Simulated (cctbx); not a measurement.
# Structure factors of BP: free atoms against the crystal

BP (space group P6₃mc, No. 186); a = 3.207 Å and c = 5.300 Å. Static structure factors of the conventional cell, from a density by PBE in GPAW (a 550 eV cutoff and 7 × 7 × 4 k-points), are set against those of free spherical atoms at the same places. The geometry is the one relaxed with PBE.

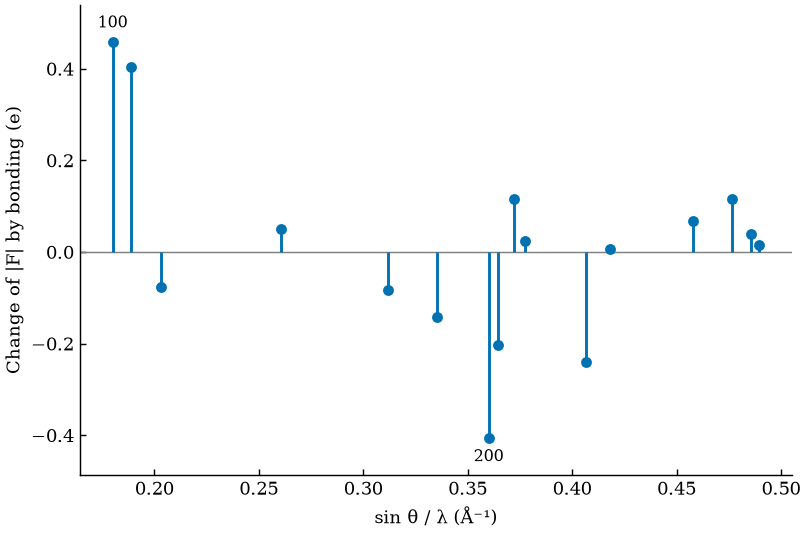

Among the reflections shown the largest change is on 100: |F| goes from 13.76 to 14.22 e, a change of +3.3 %.

| reflection | d (Å) | free atoms (e) | crystal (e) | change (e) |
| --- | --- | --- | --- | --- |
| 100 | 2.778 | 13.76 | 14.22 | 0.458 |
| 002 | 2.650 | 21.96 | 22.36 | 0.404 |
| 101 | 2.460 | 14.89 | 14.82 | −0.076 |
| 102 | 1.917 | 9.42 | 9.47 | 0.051 |
| 110 | 1.604 | 20.77 | 20.69 | −0.084 |
| 103 | 1.491 | 16.59 | 16.45 | −0.143 |
| 200 | 1.389 | 9.69 | 9.29 | −0.406 |
| 112 | 1.372 | 16.13 | 15.92 | −0.203 |

BP normally takes another structure (F4̄3m).

Unless a measurement is named, the values are calculated.

Measured cost of this study's runs, whether or not they are used above (BP), on shared hosts:

| program | run | level | atoms | k-mesh | cutoff | hardware | wall time |
| --- | --- | --- | --- | --- | --- | --- | --- |
| GPAW | SCF and density | PBE | 4 | 7×7×4 | 550 eV | 4 MPI ranks of Arm Neoverse N1 | 9.4 s |
| cctbx | structure factors | – | – | – | – | 1 thread of Arm Neoverse N1 | 0.43 s |

Each time is that of one step. Some steps read the files of earlier runs, which need not all be listed here.
